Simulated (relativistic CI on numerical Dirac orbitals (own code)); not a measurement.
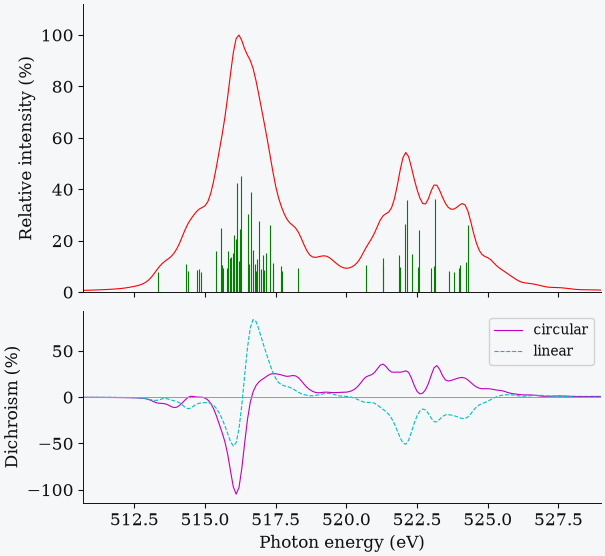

L₂,₃ X-ray absorption of V²⁺, [Ar] 3d³, in a field of Td symmetry with 10Dq = −14,150 cm⁻¹. Sticks are the strongest transitions, on a scale of their own. Multiplet model: relativistic Dirac–Coulomb–Breit theory, one configuration a step, Slater integrals scaled by 0.8, 300 K, Voigt broadening (Lorentzian 0.4 eV, Gaussian 0.3 eV full widths), computed with a radial Dirac CI code. Dichroism is for the ground state at zero temperature, magnetised by an exchange field of 10 meV on Sz (linear: z less the mean of x and y).

What does the spectrum show?

Answer. The main maxima lie at 516.2 eV (100), 519.2 eV (14), 522.1 eV (54), 523.1 eV (42) and 524.1 eV (34), heights in % of the largest; the centroid is at 518.9 eV. The ground state has S = 1.19. The circular dichroism (Δm = −1 less Δm = +1) is largest at 516.1 eV, −105 % of the isotropic maximum. The magnetised ground state has ⟨Lz⟩ = 0.79 and ⟨Sz⟩ = −1.05.

Note: free-ion energies, so absolute edge positions are off by a few eV from solids.
